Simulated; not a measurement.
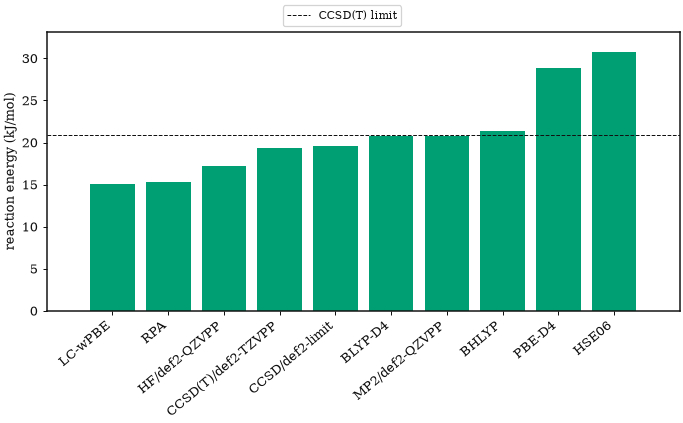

Electronic reaction energy of CH₃FSSn (C[S][Sn][F]) [singlet] + CH₄O (CO) → CH₃FOSn (C[O][Sn][F]) [singlet] + CH₄S (CS) (SMILES in brackets) at several levels (functionals in def2-TZVPP unless a basis is named), isolated molecules at PBE0-D4 triple-zeta geometries, minima by their frequencies, no zero-point or thermal terms. The line is frozen-core CCSD(T) at the basis limit (MP2 extrapolated from triple and quadruple zeta, plus CCSD(T) less MP2 in a smaller set). RPA holds a correlation term that converges slowly with the basis, so part of the distance to the limit is basis error. No dispersion term is added to LC-wPBE, BHLYP and HSE06. The distance of CCSD(T)/def2-TZVPP and MP2/def2-QZVPP to the limit includes basis error. Core potentials past Kr.

Which level comes closest to the line (CCSD(T) limit), and which misses most?

Closest MP2/def2-QZVPP (20.8 kJ/mol) and BLYP-D4 (20.8 kJ/mol), against 20.9 kJ/mol; farthest HSE06 (30.7 kJ/mol).

Give the values.

| level | kJ/mol | less CCSD(T) limit |
| --- | --- | --- |
| LC-wPBE | 15.0 | −5.9 |
| RPA | 15.3 | −5.6 |
| HF/def2-QZVPP | 17.2 | −3.8 |
| CCSD(T)/def2-TZVPP | 19.4 | −1.5 |
| CCSD/def2-limit | 19.6 | −1.4 |
| BLYP-D4 | 20.8 | −0.2 |
| MP2/def2-QZVPP | 20.8 | −0.1 |
| BHLYP | 21.3 | 0.4 |
| PBE-D4 | 28.8 | 7.9 |
| HSE06 | 30.7 | 9.8 |
| CCSD(T) limit | 20.9 | 0.0 |

Note: outer-core shells are correlated without core-valence functions, which makes the correlated values less sure; spin-orbit coupling is left out, and with Sn it can shift these values; one conformer of each flexible molecule.
